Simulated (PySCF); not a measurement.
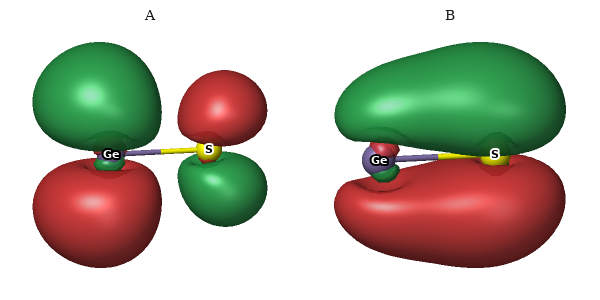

GeS. Two frontier orbitals, each drawn at the value that holds 80 % of its norm (green and red are the two phases), in no order; of a degenerate pair one member is drawn.

The calculation used PySCF 2.14.0, PBE0/def2-TZVPP, non-relativistic Hamiltonian with scalar-relativistic core potentials where named, at a bond length of 2.019 Å.

Q: Name the orbitals and rank them from lowest to highest energy.

A: Orbital B: π, occupied, −7.93 eV; mainly on S (75 %).
Orbital A: π, empty, −2.36 eV; mainly on Ge (80 %).
